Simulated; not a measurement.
# Molecular dynamics of GeH$_{4}$Cl (part 1 of 3)

GeH$_{4}$Cl, multiplicity 2, computed with UHF/def2-SVP.

It belongs to a series of runs on one base structure; here: dynamics from the highest image of the converged band. Figures and captions count atoms from 1; the log counts them from 0 in places.

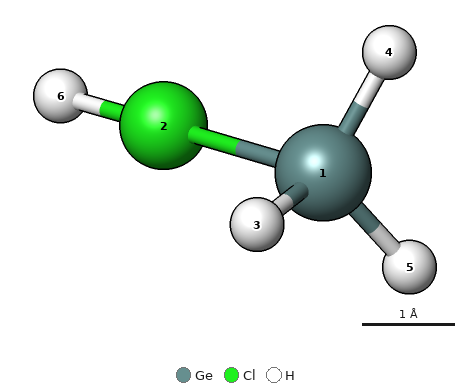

Figure 1. The input geometry (ball-and-stick view, seen at a tilt; atoms are numbered from 1 in the order of the input). Sticks mark near contacts.

**The input**
```yaml
crystal:
  periodic: [false, false, false]
  atoms:
    - { symbol: Ge, position_ang: [-0.001759, 0.0, -0.017566] }
    - { symbol: Cl, position_ang: [-0.006825, 0.0, 2.447823] }
    - { symbol: H, position_ang: [1.462978, 0.0, -0.454173] }
    - { symbol: H, position_ang: [-0.729687, 1.266105, -0.468812] }
    - { symbol: H, position_ang: [-0.729686, -1.266105, -0.468814] }
    - { symbol: H, position_ang: [0.006578, 0.0, 4.022941] }
magnetization:
  spin_polarized: true
  initial_magnetization: 1
basis:
  gaussian: { orbitals: def2-SVP }
hamiltonian:
  xc: hf
md:
  timestep: 0.5
  n_steps: 200
  ensemble: nve
  temperature: 100.0
  initial_velocities: maxwell_boltzmann
  seed: 7800
```

Run on 1 thread of Arm Neoverse V2, 24 GiB of memory available, shared host.

Command:
```bash
dft run input.yaml --threads 1 --pin off --max-ram 2048MiB --backend cpu --events-out ev --progress --plain --runs-dir out
```

**What the program printed**
```
Engine: dft, aarch64-unknown-linux-gnu
Functional definition: HF
  exchange = exact_x
  correlation = 0
738 factors; integrals over basis functions are off by at most 3.8e-4 eV
mean field evaluation 1: about -69025.7559 eV, gradient 8.8e0 eV
mean field evaluation 2: about -69025.7899 eV, gradient 8.8e0 eV
mean field evaluation 4: about -69026.7731 eV, gradient 2.1e0 eV
mean field evaluation 8: about -69026.8727 eV, gradient 2.0e-1 eV
mean field -69026.87446552 eV, -2536.6908485120 hartree, gradient 5.3e-5 eV, S^2 0.821822; 0 other end points of the search recorded, 0 dependent functions left out
the calculation of the forces begins
reference -69026.87446552 eV, -2536.6908485120 hartree; 27, 26 occupied and 43, 44 virtual orbitals, 738 factors
md step     0: t =     0.00 fs  T =   100.0 K  F+E_penalty+E_count = -69026.87446552 eV  E_kin = 0.051704 eV  conserved = -69026.82276152 eV  (42 SCF iters)
these checks for a lower state are left out or cut short: starts, cluster_reference, orbital_swaps, neighbouring_geometries, increment
738 factors; integrals over basis functions are off by at most 3.9e-4 eV
mean field evaluation 16: about -69026.8736 eV, gradient 4.3e-4 eV
mean field -69026.87356146 eV, -2536.6908152882 hartree, gradient 2.5e-5 eV, S^2 0.821632; 0 other end points of the search recorded, 0 dependent functions left out
the calculation of the forces begins
reference -69026.87356146 eV, -2536.6908152882 hartree; 27, 26 occupied and 43, 44 virtual orbitals, 738 factors
md step     1: t =     0.50 fs  T =    98.3 K  F+E_penalty+E_count = -69026.87356146 eV  E_kin = 0.050808 eV  conserved = -69026.82275357 eV  (32 SCF iters)
[... from here on the SCF iterations and repeated set-up lines of each step are left out, up to the last step ...]
md step     2: t =     1.00 fs  T =    93.3 K  F+E_penalty+E_count = -69026.87094919 eV  E_kin = 0.048222 eV  conserved = -69026.82272684 eV  (33 SCF iters)
md step     3: t =     1.50 fs  T =    85.8 K  F+E_penalty+E_count = -69026.86705896 eV  E_kin = 0.044373 eV  conserved = -69026.82268593 eV  (33 SCF iters)
md step     4: t =     2.00 fs  T =    77.2 K  F+E_penalty+E_count = -69026.86254461 eV  E_kin = 0.039907 eV  conserved = -69026.82263800 eV  (34 SCF iters)
md step     5: t =     2.50 fs  T =    68.8 K  F+E_penalty+E_count = -69026.85816837 eV  E_kin = 0.035576 eV  conserved = -69026.82259191 eV  (33 SCF iters)
md step     6: t =     3.00 fs  T =    62.1 K  F+E_penalty+E_count = -69026.85466166 eV  E_kin = 0.032105 eV  conserved = -69026.82255617 eV  (34 SCF iters)
md step     7: t =     3.50 fs  T =    58.1 K  F+E_penalty+E_count = -69026.85259032 eV  E_kin = 0.030053 eV  conserved = -69026.82253749 eV  (34 SCF iters)
md step     8: t =     4.00 fs  T =    57.5 K  F+E_penalty+E_count = -69026.85225054 eV  E_kin = 0.029712 eV  conserved = -69026.82253897 eV  (34 SCF iters)
md step     9: t =     4.50 fs  T =    60.1 K  F+E_penalty+E_count = -69026.85361939 eV  E_kin = 0.031060 eV  conserved = -69026.82255967 eV  (36 SCF iters)
md step    10: t =     5.00 fs  T =    65.3 K  F+E_penalty+E_count = -69026.85636954 eV  E_kin = 0.033775 eV  conserved = -69026.82259481 eV  (33 SCF iters)
md step    11: t =     5.50 fs  T =    72.2 K  F+E_penalty+E_count = -69026.85994421 eV  E_kin = 0.037307 eV  conserved = -69026.82263695 eV  (33 SCF iters)
md step    12: t =     6.00 fs  T =    79.3 K  F+E_penalty+E_count = -69026.86367493 eV  E_kin = 0.040998 eV  conserved = -69026.82267741 eV  (33 SCF iters)
md step    13: t =     6.50 fs  T =    85.5 K  F+E_penalty+E_count = -69026.86691807 eV  E_kin = 0.044210 eV  conserved = -69026.82270803 eV  (33 SCF iters)
md step    14: t =     7.00 fs  T =    89.9 K  F+E_penalty+E_count = -69026.86918436 eV  E_kin = 0.046462 eV  conserved = -69026.82272258 eV  (34 SCF iters)
md step    15: t =     7.50 fs  T =    91.9 K  F+E_penalty+E_count = -69026.87024092 eV  E_kin = 0.047524 eV  conserved = -69026.82271727 eV  (35 SCF iters)
md step    16: t =     8.00 fs  T =    91.8 K  F+E_penalty+E_count = -69026.87017268 eV  E_kin = 0.047482 eV  conserved = -69026.82269100 eV  (34 SCF iters)
md step    17: t =     8.50 fs  T =    90.4 K  F+E_penalty+E_count = -69026.86939798 eV  E_kin = 0.046752 eV  conserved = -69026.82264587 eV  (34 SCF iters)
md step    18: t =     9.00 fs  T =    89.1 K  F+E_penalty+E_count = -69026.86863677 eV  E_kin = 0.046050 eV  conserved = -69026.82258656 eV  (34 SCF iters)
md step    19: t =     9.50 fs  T =    89.6 K  F+E_penalty+E_count = -69026.86883786 eV  E_kin = 0.046318 eV  conserved = -69026.82251941 eV  (36 SCF iters)
md step    20: t =    10.00 fs  T =    94.0 K  F+E_penalty+E_count = -69026.87107652 eV  E_kin = 0.048624 eV  conserved = -69026.82245223 eV  (34 SCF iters)
md step    21: t =    10.50 fs  T =   104.5 K  F+E_penalty+E_count = -69026.87643515 eV  E_kin = 0.054043 eV  conserved = -69026.82239237 eV  (34 SCF iters)
md step    22: t =    11.00 fs  T =   122.9 K  F+E_penalty+E_count = -69026.88588771 eV  E_kin = 0.063542 eV  conserved = -69026.82234602 eV  (34 SCF iters)
md step    23: t =    11.50 fs  T =   150.6 K  F+E_penalty+E_count = -69026.90020458 eV  E_kin = 0.077887 eV  conserved = -69026.82231774 eV  (34 SCF iters)
md step    24: t =    12.00 fs  T =   188.7 K  F+E_penalty+E_count = -69026.91988992 eV  E_kin = 0.097581 eV  conserved = -69026.82230922 eV  (47 SCF iters)
md step    25: t =    12.50 fs  T =   237.6 K  F+E_penalty+E_count = -69026.94516005 eV  E_kin = 0.122840 eV  conserved = -69026.82232040 eV  (34 SCF iters)
md step    26: t =    13.00 fs  T =   297.1 K  F+E_penalty+E_count = -69026.97595485 eV  E_kin = 0.153606 eV  conserved = -69026.82234912 eV  (41 SCF iters)
md step    27: t =    13.50 fs  T =   366.7 K  F+E_penalty+E_count = -69027.01197512 eV  E_kin = 0.189583 eV  conserved = -69026.82239249 eV  (42 SCF iters)
md step    28: t =    14.00 fs  T =   445.4 K  F+E_penalty+E_count = -69027.05273208 eV  E_kin = 0.230285 eV  conserved = -69026.82244729 eV  (42 SCF iters)
md step    29: t =    14.50 fs  T =   532.1 K  F+E_penalty+E_count = -69027.09760114 eV  E_kin = 0.275092 eV  conserved = -69026.82250956 eV  (42 SCF iters)
md step    30: t =    15.00 fs  T =   625.3 K  F+E_penalty+E_count = -69027.14587738 eV  E_kin = 0.323303 eV  conserved = -69026.82257455 eV  (40 SCF iters)
md step    31: t =    15.50 fs  T =   723.7 K  F+E_penalty+E_count = -69027.19683254 eV  E_kin = 0.374195 eV  conserved = -69026.82263761 eV  (41 SCF iters)
md step    32: t =    16.00 fs  T =   826.0 K  F+E_penalty+E_count = -69027.24976791 eV  E_kin = 0.427074 eV  conserved = -69026.82269413 eV  (41 SCF iters)
md step    33: t =    16.50 fs  T =   930.9 K  F+E_penalty+E_count = -69027.30405735 eV  E_kin = 0.481316 eV  conserved = -69026.82274140 eV  (42 SCF iters)
md step    34: t =    17.00 fs  T =  1037.4 K  F+E_penalty+E_count = -69027.35916501 eV  E_kin = 0.536386 eV  conserved = -69026.82277918 eV  (41 SCF iters)
md step    35: t =    17.50 fs  T =  1144.6 K  F+E_penalty+E_count = -69027.41463031 eV  E_kin = 0.591820 eV  conserved = -69026.82281006 eV  (43 SCF iters)
md step    36: t =    18.00 fs  T =  1251.7 K  F+E_penalty+E_count = -69027.47002057 eV  E_kin = 0.647182 eV  conserved = -69026.82283827 eV  (42 SCF iters)
md step    37: t =    18.50 fs  T =  1357.7 K  F+E_penalty+E_count = -69027.52486782 eV  E_kin = 0.702000 eV  conserved = -69026.82286818 eV  (35 SCF iters)
md step    38: t =    19.00 fs  T =  1461.6 K  F+E_penalty+E_count = -69027.57861396 eV  E_kin = 0.755712 eV  conserved = -69026.82290204 eV  (34 SCF iters)
md step    39: t =    19.50 fs  T =  1562.1 K  F+E_penalty+E_count = -69027.63059124 eV  E_kin = 0.807652 eV  conserved = -69026.82293959 eV  (34 SCF iters)
md step    40: t =    20.00 fs  T =  1657.7 K  F+E_penalty+E_count = -69027.68004943 eV  E_kin = 0.857073 eV  conserved = -69026.82297670 eV  (34 SCF iters)
md step    41: t =    20.50 fs  T =  1746.9 K  F+E_penalty+E_count = -69027.72624520 eV  E_kin = 0.903226 eV  conserved = -69026.82301941 eV  (35 SCF iters)
md step    42: t =    21.00 fs  T =  1828.6 K  F+E_penalty+E_count = -69027.76849704 eV  E_kin = 0.945459 eV  conserved = -69026.82303773 eV  (34 SCF iters)
md step    43: t =    21.50 fs  T =  1901.8 K  F+E_penalty+E_count = -69027.80636371 eV  E_kin = 0.983326 eV  conserved = -69026.82303820 eV  (35 SCF iters)
md step    44: t =    22.00 fs  T =  1966.3 K  F+E_penalty+E_count = -69027.83968459 eV  E_kin = 1.016666 eV  conserved = -69026.82301844 eV  (34 SCF iters)
md step    45: t =    22.50 fs  T =  2022.4 K  F+E_penalty+E_count = -69027.86863202 eV  E_kin = 1.045653 eV  conserved = -69026.82297880 eV  (33 SCF iters)
md step    46: t =    23.00 fs  T =  2071.0 K  F+E_penalty+E_count = -69027.89370200 eV  E_kin = 1.070778 eV  conserved = -69026.82292353 eV  (33 SCF iters)
md step    47: t =    23.50 fs  T =  2113.6 K  F+E_penalty+E_count = -69027.91564985 eV  E_kin = 1.092791 eV  conserved = -69026.82285916 eV  (33 SCF iters)
md step    48: t =    24.00 fs  T =  2151.8 K  F+E_penalty+E_count = -69027.93538427 eV  E_kin = 1.112590 eV  conserved = -69026.82279431 eV  (32 SCF iters)
md step    49: t =    24.50 fs  T =  2187.6 K  F+E_penalty+E_count = -69027.95383295 eV  E_kin = 1.131095 eV  conserved = -69026.82273778 eV  (33 SCF iters)
md step    50: t =    25.00 fs  T =  2222.5 K  F+E_penalty+E_count = -69027.97180383 eV  E_kin = 1.149107 eV  conserved = -69026.82269729 eV  (47 SCF iters)
md step    51: t =    25.50 fs  T =  2257.4 K  F+E_penalty+E_count = -69027.98986436 eV  E_kin = 1.167186 eV  conserved = -69026.82267797 eV  (32 SCF iters)
md step    52: t =    26.00 fs  T =  2293.0 K  F+E_penalty+E_count = -69028.00826088 eV  E_kin = 1.185580 eV  conserved = -69026.82268126 eV  (32 SCF iters)
md step    53: t =    26.50 fs  T =  2329.0 K  F+E_penalty+E_count = -69028.02689356 eV  E_kin = 1.204188 eV  conserved = -69026.82270509 eV  (30 SCF iters)
md step    54: t =    27.00 fs  T =  2364.6 K  F+E_penalty+E_count = -69028.04535009 eV  E_kin = 1.222606 eV  conserved = -69026.82274387 eV  (29 SCF iters)
md step    55: t =    27.50 fs  T =  2398.7 K  F+E_penalty+E_count = -69028.06299292 eV  E_kin = 1.240203 eV  conserved = -69026.82278968 eV  (29 SCF iters)
md step    56: t =    28.00 fs  T =  2429.7 K  F+E_penalty+E_count = -69028.07908252 eV  E_kin = 1.256249 eV  conserved = -69026.82283364 eV  (28 SCF iters)
md step    57: t =    28.50 fs  T =  2456.4 K  F+E_penalty+E_count = -69028.09291512 eV  E_kin = 1.270047 eV  conserved = -69026.82286764 eV  (29 SCF iters)
md step    58: t =    29.00 fs  T =  2477.7 K  F+E_penalty+E_count = -69028.10395026 eV  E_kin = 1.281065 eV  conserved = -69026.82288567 eV  (28 SCF iters)
md step    59: t =    29.50 fs  T =  2493.1 K  F+E_penalty+E_count = -69028.11190724 eV  E_kin = 1.289023 eV  conserved = -69026.82288426 eV  (29 SCF iters)
md step    60: t =    30.00 fs  T =  2502.6 K  F+E_penalty+E_count = -69028.11681621 eV  E_kin = 1.293952 eV  conserved = -69026.82286397 eV  (27 SCF iters)
md step    61: t =    30.50 fs  T =  2506.9 K  F+E_penalty+E_count = -69028.11901160 eV  E_kin = 1.296183 eV  conserved = -69026.82282843 eV  (27 SCF iters)
md step    62: t =    31.00 fs  T =  2507.1 K  F+E_penalty+E_count = -69028.11907036 eV  E_kin = 1.296286 eV  conserved = -69026.82278462 eV  (26 SCF iters)
md step    63: t =    31.50 fs  T =  2504.6 K  F+E_penalty+E_count = -69028.11770087 eV  E_kin = 1.294959 eV  conserved = -69026.82274137 eV  (26 SCF iters)
md step    64: t =    32.00 fs  T =  2500.6 K  F+E_penalty+E_count = -69028.11560236 eV  E_kin = 1.292895 eV  conserved = -69026.82270782 eV  (26 SCF iters)
md step    65: t =    32.50 fs  T =  2496.2 K  F+E_penalty+E_count = -69028.11332115 eV  E_kin = 1.290630 eV  conserved = -69026.82269130 eV  (26 SCF iters)
md step    66: t =    33.00 fs  T =  2492.0 K  F+E_penalty+E_count = -69028.11113508 eV  E_kin = 1.288439 eV  conserved = -69026.82269577 eV  (26 SCF iters)
md step    67: t =    33.50 fs  T =  2487.8 K  F+E_penalty+E_count = -69028.10899174 eV  E_kin = 1.286271 eV  conserved = -69026.82272070 eV  (26 SCF iters)
md step    68: t =    34.00 fs  T =  2482.9 K  F+E_penalty+E_count = -69028.10651605 eV  E_kin = 1.283755 eV  conserved = -69026.82276137 eV  (28 SCF iters)
md step    69: t =    34.50 fs  T =  2476.2 K  F+E_penalty+E_count = -69028.10307305 eV  E_kin = 1.280275 eV  conserved = -69026.82279771 eV  (26 SCF iters)
md step    70: t =    35.00 fs  T =  2466.1 K  F+E_penalty+E_count = -69028.09793744 eV  E_kin = 1.275093 eV  conserved = -69026.82284473 eV  (26 SCF iters)
md step    71: t =    35.50 fs  T =  2451.4 K  F+E_penalty+E_count = -69028.09036552 eV  E_kin = 1.267484 eV  conserved = -69026.82288184 eV  (28 SCF iters)
md step    72: t =    36.00 fs  T =  2430.9 K  F+E_penalty+E_count = -69028.07978179 eV  E_kin = 1.256879 eV  conserved = -69026.82290257 eV  (28 SCF iters)
md step    73: t =    36.50 fs  T =  2404.0 K  F+E_penalty+E_count = -69028.06586957 eV  E_kin = 1.242966 eV  conserved = -69026.82290335 eV  (28 SCF iters)
md step    74: t =    37.00 fs  T =  2370.7 K  F+E_penalty+E_count = -69028.04862805 eV  E_kin = 1.225744 eV  conserved = -69026.82288397 eV  (28 SCF iters)
md step    75: t =    37.50 fs  T =  2331.6 K  F+E_penalty+E_count = -69028.02837664 eV  E_kin = 1.205529 eV  conserved = -69026.82284723 eV  (28 SCF iters)
md step    76: t =    38.00 fs  T =  2287.9 K  F+E_penalty+E_count = -69028.00571016 eV  E_kin = 1.182911 eV  conserved = -69026.82279877 eV  (27 SCF iters)
md step    77: t =    38.50 fs  T =  2241.0 K  F+E_penalty+E_count = -69027.98141210 eV  E_kin = 1.158667 eV  conserved = -69026.82274531 eV  (28 SCF iters)
md step    78: t =    39.00 fs  T =  2192.6 K  F+E_penalty+E_count = -69027.95634370 eV  E_kin = 1.133649 eV  conserved = -69026.82269499 eV  (29 SCF iters)
md step    79: t =    39.50 fs  T =  2144.3 K  F+E_penalty+E_count = -69027.93132106 eV  E_kin = 1.108667 eV  conserved = -69026.82265446 eV  (29 SCF iters)
md step    80: t =    40.00 fs  T =  2097.3 K  F+E_penalty+E_count = -69027.90700577 eV  E_kin = 1.084377 eV  conserved = -69026.82262859 eV  (28 SCF iters)
md step    81: t =    40.50 fs  T =  2052.5 K  F+E_penalty+E_count = -69027.88382494 eV  E_kin = 1.061205 eV  conserved = -69026.82261979 eV  (27 SCF iters)
md step    82: t =    41.00 fs  T =  2010.1 K  F+E_penalty+E_count = -69027.86193487 eV  E_kin = 1.039308 eV  conserved = -69026.82262709 eV  (29 SCF iters)
md step    83: t =    41.50 fs  T =  1970.0 K  F+E_penalty+E_count = -69027.84123595 eV  E_kin = 1.018590 eV  conserved = -69026.82264640 eV  (28 SCF iters)
md step    84: t =    42.00 fs  T =  1931.7 K  F+E_penalty+E_count = -69027.82143547 eV  E_kin = 0.998764 eV  conserved = -69026.82267183 eV  (41 SCF iters)
md step    85: t =    42.50 fs  T =  1894.3 K  F+E_penalty+E_count = -69027.80214414 eV  E_kin = 0.979448 eV  conserved = -69026.82269599 eV  (27 SCF iters)
md step    86: t =    43.00 fs  T =  1857.3 K  F+E_penalty+E_count = -69027.78299094 eV  E_kin = 0.960279 eV  conserved = -69026.82271200 eV  (28 SCF iters)
md step    87: t =    43.50 fs  T =  1820.0 K  F+E_penalty+E_count = -69027.76373298 eV  E_kin = 0.941019 eV  conserved = -69026.82271410 eV  (28 SCF iters)
md step    88: t =    44.00 fs  T =  1782.5 K  F+E_penalty+E_count = -69027.74434452 eV  E_kin = 0.921645 eV  conserved = -69026.82269946 eV  (28 SCF iters)
md step    89: t =    44.50 fs  T =  1745.3 K  F+E_penalty+E_count = -69027.72506646 eV  E_kin = 0.902399 eV  conserved = -69026.82266764 eV  (28 SCF iters)
md step    90: t =    45.00 fs  T =  1709.3 K  F+E_penalty+E_count = -69027.70641080 eV  E_kin = 0.883789 eV  conserved = -69026.82262152 eV  (27 SCF iters)
md step    91: t =    45.50 fs  T =  1676.0 K  F+E_penalty+E_count = -69027.68911440 eV  E_kin = 0.866547 eV  conserved = -69026.82256693 eV  (27 SCF iters)
md step    92: t =    46.00 fs  T =  1646.9 K  F+E_penalty+E_count = -69027.67404681 eV  E_kin = 0.851535 eV  conserved = -69026.82251162 eV  (28 SCF iters)
md step    93: t =    46.50 fs  T =  1623.9 K  F+E_penalty+E_count = -69027.66208610 eV  E_kin = 0.839622 eV  conserved = -69026.82246427 eV  (27 SCF iters)
md step    94: t =    47.00 fs  T =  1608.3 K  F+E_penalty+E_count = -69027.65398229 eV  E_kin = 0.831550 eV  conserved = -69026.82243271 eV  (27 SCF iters)
md step    95: t =    47.50 fs  T =  1601.1 K  F+E_penalty+E_count = -69027.65023508 eV  E_kin = 0.827813 eV  conserved = -69026.82242217 eV  (28 SCF iters)
md step    96: t =    48.00 fs  T =  1602.5 K  F+E_penalty+E_count = -69027.65101164 eV  E_kin = 0.828577 eV  conserved = -69026.82243418 eV  (27 SCF iters)
md step    97: t =    48.50 fs  T =  1612.4 K  F+E_penalty+E_count = -69027.65612243 eV  E_kin = 0.833656 eV  conserved = -69026.82246624 eV  (28 SCF iters)
md step    98: t =    49.00 fs  T =  1629.6 K  F+E_penalty+E_count = -69027.66506040 eV  E_kin = 0.842548 eV  conserved = -69026.82251240 eV  (26 SCF iters)
md step    99: t =    49.50 fs  T =  1652.7 K  F+E_penalty+E_count = -69027.67709400 eV  E_kin = 0.854529 eV  conserved = -69026.82256461 eV  (28 SCF iters)
md step   100: t =    50.00 fs  T =  1680.3 K  F+E_penalty+E_count = -69027.69139316 eV  E_kin = 0.868779 eV  conserved = -69026.82261443 eV  (28 SCF iters)
md step   101: t =    50.50 fs  T =  1710.7 K  F+E_penalty+E_count = -69027.70716191 eV  E_kin = 0.884507 eV  conserved = -69026.82265479 eV  (26 SCF iters)
md step   102: t =    51.00 fs  T =  1742.7 K  F+E_penalty+E_count = -69027.72375216 eV  E_kin = 0.901071 eV  conserved = -69026.82268077 eV  (26 SCF iters)
md step   103: t =    51.50 fs  T =  1775.6 K  F+E_penalty+E_count = -69027.74074160 eV  E_kin = 0.918051 eV  conserved = -69026.82269043 eV  (27 SCF iters)
md step   104: t =    52.00 fs  T =  1808.9 K  F+E_penalty+E_count = -69027.75796501 eV  E_kin = 0.935280 eV  conserved = -69026.82268488 eV  (28 SCF iters)
md step   105: t =    52.50 fs  T =  1842.9 K  F+E_penalty+E_count = -69027.77549778 eV  E_kin = 0.952830 eV  conserved = -69026.82266784 eV  (27 SCF iters)
md step   106: t =    53.00 fs  T =  1877.9 K  F+E_penalty+E_count = -69027.79359703 eV  E_kin = 0.970952 eV  conserved = -69026.82264516 eV  (27 SCF iters)
md step   107: t =    53.50 fs  T =  1914.7 K  F+E_penalty+E_count = -69027.81261084 eV  E_kin = 0.989987 eV  conserved = -69026.82262350 eV  (27 SCF iters)
md step   108: t =    54.00 fs  T =  1953.9 K  F+E_penalty+E_count = -69027.83287162 eV  E_kin = 1.010262 eV  conserved = -69026.82260924 eV  (28 SCF iters)
```

Timing: the run behind this (6 atoms in its input) took 2.9 min (wall time) on one thread of Arm Neoverse V2. The machine was shared with other jobs. The program was a development build.
